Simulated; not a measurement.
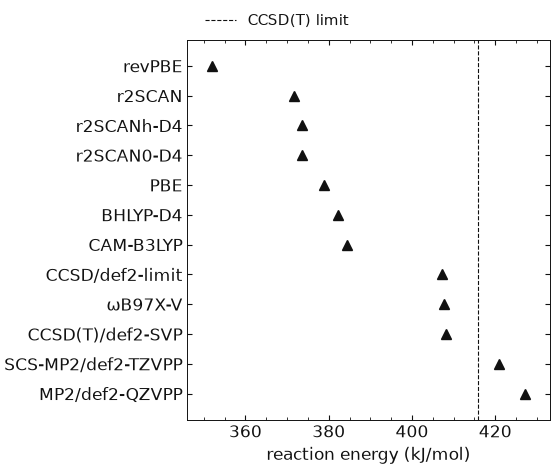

Electronic reaction energy of C₃H₅F₃ (CC(F)(F)CF) → C₂H₃F₂ (C[C](F)F) [doublet] + CH₂F ([CH2]F) [doublet] (SMILES in brackets) at several levels (functionals in def2-TZVPP unless a basis is named), isolated molecules at PBE0-D4 triple-zeta geometries, minima by their frequencies, no zero-point or thermal terms. The line is frozen-core CCSD(T) at the basis limit (MP2 extrapolated from triple and quadruple zeta, plus CCSD(T) less MP2 in a smaller set). No dispersion term is added to revPBE, r2SCAN, PBE and CAM-B3LYP. The distance of CCSD(T)/def2-SVP, SCS-MP2/def2-TZVPP and MP2/def2-QZVPP to the limit includes basis error. The limit lies 8.6 kJ/mol from CCSD(T)/def2-TZVPP, so the line itself is uncertain by a part of that.

> What range do the values span, the line included?

From 352.1 kJ/mol (revPBE) to 427.0 kJ/mol (MP2/def2-QZVPP).

> What do zero-point energy and temperature add?

Zero-point change −23.8 kJ/mol; at 298.15 K and 1 bar the CCSD(T) limit plus thermal terms gives an enthalpy of reaction of 397.6 and a free energy of 339.2 kJ/mol (harmonic PBE0-D4 modes, ideal gas).

Note: one conformer of each flexible molecule.
